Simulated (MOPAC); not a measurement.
# C2H7ClSeSi (SMILES C[Si](C)(Cl)[SeH]) at 4 levels

Aim: a comparison of 4 runs (MNDO, PM6, PM6-D3H4, PM7) of C2H7ClSeSi. 

The calculation is run with MOPAC 23.2.5.

4 further runs of the same task are left out: 4 set aside as unsound or not needed.

### Step 1. The structure to begin with

The species is C2H7ClSeSi (12 atoms), meant as a singlet with charge 0. As SMILES, `C[Si](C)(Cl)[SeH]`. Geometry: a rough force-field guess. This is one conformer, not always the lowest.

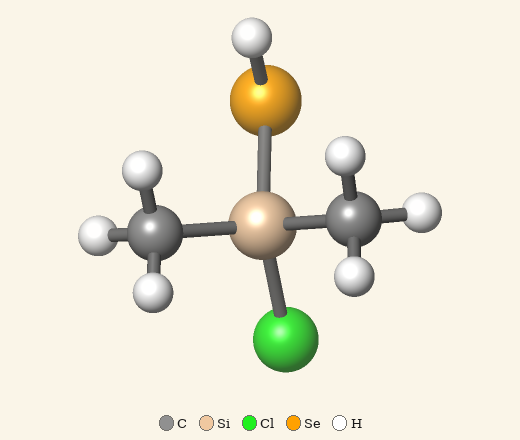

Viewed from a chosen angle; carbon grey, silicon light orange, chlorine green, selenium orange, hydrogen white.

### Step 2. Energy and forces at MNDO (run 1)

The input, c2h7clsesi.mop:

```
MNDO 1SCF BONDS DISP GRADIENTS AUX(PRECISION=6) THREADS=1
C2H7ClSeSi

C -1.525600 1 -0.414500 1 0.131600 1
Si 0.014000 1 0.310100 1 -0.576900 1
C 1.426100 1 -0.669600 1 0.072100 1
Cl 0.055200 1 0.190200 1 -2.668500 1
Se 0.243600 1 2.488100 1 0.026500 1
H -1.553600 1 -0.282600 1 1.225300 1
H -2.403200 1 0.218900 1 -0.268900 1
H -1.644900 1 -1.414600 1 -0.187600 1
H 1.354300 1 -1.716300 1 -0.172700 1
H 2.406800 1 -0.262700 1 -0.303300 1
H 1.467000 1 -0.599400 1 1.213900 1
H 0.237000 1 2.097100 1 1.542500 1
```

Started as:

```sh
$ mopac c2h7clsesi.mop
```

c2h7clsesi.out:

```text
MOPAC v23.2.5
MNDO CALCULATION RESULTS
[...]
           Empirical Formula: C2 H7 Si Cl Se  =    12 atoms
      MOLECULAR POINT GROUP   :   C1
[...]
     SCF FIELD WAS ACHIEVED
[...]
                              SUM =        -60.17172 KCAL/MOL = FINAL HEAT OF FORMATION
          TOTAL ENERGY            =       -966.92379 EV
          ELECTRONIC ENERGY       =      -3106.05940 EV
          CORE-CORE REPULSION     =       2139.13561 EV
          COSMO AREA              =        154.17 SQUARE ANGSTROMS
          COSMO VOLUME            =        155.51 CUBIC ANGSTROMS
          GRADIENT NORM           =        138.02551          =       39.84453 PER ATOM
          IONIZATION POTENTIAL    =          9.780696 EV
          HOMO LUMO ENERGIES (EV) =         -9.781 -1.548
          NO. OF FILLED LEVELS    =         16
          MOLECULAR WEIGHT        =        173.5758         POINT GROUP:  C1
[...]
 DIPOLE           X         Y         Z       TOTAL
 POINT-CHG.    -0.371    -1.574     2.454     2.939
 HYBRID        -0.054    -0.962     0.571     1.120
 SUM           -0.425    -2.536     3.025     3.970
[...]
 * JOB ENDED NORMALLY *
[...]
```

It took 0.04 s on 1 thread of Arm Neoverse V1, shared host.

### Step 3. Energy and gradient at PM6 (run 2)

The input, calc.mop:

```
PM6 1SCF BONDS GRADIENTS DISP AUX(PRECISION=6) THREADS=1
C2H7ClSeSi, PM6

C     -1.525600 1    -0.414500 1     0.131600 1
Si     0.014000 1     0.310100 1    -0.576900 1
C      1.426100 1    -0.669600 1     0.072100 1
Cl     0.055200 1     0.190200 1    -2.668500 1
Se     0.243600 1     2.488100 1     0.026500 1
H     -1.553600 1    -0.282600 1     1.225300 1
H     -2.403200 1     0.218900 1    -0.268900 1
H     -1.644900 1    -1.414600 1    -0.187600 1
H      1.354300 1    -1.716300 1    -0.172700 1
H      2.406800 1    -0.262700 1    -0.303300 1
H      1.467000 1    -0.599400 1     1.213900 1
H      0.237000 1     2.097100 1     1.542500 1
```

Started as:

```sh
$ mopac calc.mop
```

calc.out:

```text
MOPAC v23.2.5
PM6 CALCULATION RESULTS
[...]
           Empirical Formula: C2 H7 Si Cl Se  =    12 atoms
      MOLECULAR POINT GROUP   :   C1
[...]
     SCF FIELD WAS ACHIEVED
[...]
                              SUM =        -71.46403 KCAL/MOL = FINAL HEAT OF FORMATION
          TOTAL ENERGY            =       -811.79136 EV
          ELECTRONIC ENERGY       =      -2829.92672 EV
          CORE-CORE REPULSION     =       2018.13536 EV
          COSMO AREA              =        154.17 SQUARE ANGSTROMS
          COSMO VOLUME            =        155.51 CUBIC ANGSTROMS
          GRADIENT NORM           =         95.09356          =       27.45115 PER ATOM
          IONIZATION POTENTIAL    =          8.907975 EV
          HOMO LUMO ENERGIES (EV) =         -8.908 -0.490
          NO. OF FILLED LEVELS    =         16
          MOLECULAR WEIGHT        =        173.5758         POINT GROUP:  C1
[...]
 DIPOLE           X         Y         Z       TOTAL
 POINT-CHG.    -0.073     0.016     2.862     2.863
 HYBRID        -0.119    -0.835     0.248     0.879
 SUM           -0.191    -0.819     3.109     3.221
[...]
 * JOB ENDED NORMALLY *
[...]
```

Run time: 0.04 s. Hardware: 1 thread of Arm Neoverse V1, shared host.

Run 3 isn't shown in full; the table further down has it.

### Step 4. Energy and forces at PM7 (run 4)

The input, job.mop:

```
PM7 1SCF DISP GRADIENTS BONDS AUX(PRECISION=9) THREADS=1
C2H7ClSeSi, PM7

C -1.525600 1 -0.414500 1 0.131600 1
Si 0.014000 1 0.310100 1 -0.576900 1
C 1.426100 1 -0.669600 1 0.072100 1
Cl 0.055200 1 0.190200 1 -2.668500 1
Se 0.243600 1 2.488100 1 0.026500 1
H -1.553600 1 -0.282600 1 1.225300 1
H -2.403200 1 0.218900 1 -0.268900 1
H -1.644900 1 -1.414600 1 -0.187600 1
H 1.354300 1 -1.716300 1 -0.172700 1
H 2.406800 1 -0.262700 1 -0.303300 1
H 1.467000 1 -0.599400 1 1.213900 1
H 0.237000 1 2.097100 1 1.542500 1
```

Started as:

```sh
$ mopac job.mop
```

job.out:

```text
MOPAC v23.2.5
PM7 CALCULATION RESULTS
[...]
           Empirical Formula: C2 H7 Si Cl Se  =    12 atoms
      MOLECULAR POINT GROUP   :   C1
[...]
     SCF FIELD WAS ACHIEVED
[...]
                              SUM =       -100.24173 KCAL/MOL = FINAL HEAT OF FORMATION
          TOTAL ENERGY            =       -871.16028 EV
          ELECTRONIC ENERGY       =      -2942.04856 EV
          CORE-CORE REPULSION     =       2070.88828 EV
          COSMO AREA              =        154.17 SQUARE ANGSTROMS
          COSMO VOLUME            =        155.51 CUBIC ANGSTROMS
          GRADIENT NORM           =        105.38799          =       30.42289 PER ATOM
          IONIZATION POTENTIAL    =          8.583973 EV
          HOMO LUMO ENERGIES (EV) =         -8.584 -1.152
          NO. OF FILLED LEVELS    =         16
          MOLECULAR WEIGHT        =        173.5758         POINT GROUP:  C1
[...]
 DIPOLE           X         Y         Z       TOTAL
 POINT-CHG.    -0.008     0.461     3.557     3.587
 HYBRID        -0.147    -1.010     0.295     1.062
 SUM           -0.155    -0.549     3.852     3.894
[...]
 * JOB ENDED NORMALLY *
[...]
```

Wall time 0.04 s (1 thread of Arm Neoverse V1, shared host).

### Step 5. All runs side by side

```
run     level  heat of formation (kcal/mol)  dipole moment (D)  HOMO energy (eV)  LUMO energy (eV)  wall time
  1      MNDO                        -60.17               3.97             -9.78             -1.55     0.04 s
  2       PM6                        -71.46               3.22             -8.91             -0.49     0.04 s
  3  PM6-D3H4                        -63.05               3.22             -8.91             -0.49     0.04 s
  4       PM7                       -100.24               3.89             -8.58             -1.15     0.04 s
```

### Step 6. What came out

| quantity | value |
| --- | --- |
| run 4: total energy | -32.01455 Eh |
| run 4: dipole moment | 3.89 D |
| run 4: HOMO energy | -8.58 eV |
| run 4: LUMO energy | -1.15 eV |
| run 4: HOMO–LUMO gap | 7.43 eV |
| run 4: dispersion energy | -2.47 kJ/mol |
| run 4: heat of formation at this unrelaxed shape | -100.2 kcal/mol |
| run 4: largest force on an atom | 2.405 eV/Å |

The dipole moment (its size) runs from 3.22 D (PM6) to 3.97 D (MNDO). The HOMO–LUMO gap runs from 7.43 eV (PM7) to 8.42 eV (PM6). Force-field and semi-empirical energies have zeros of their own, so their totals don't compare. All runs together took 0.16 s, the longest 0.04 s.
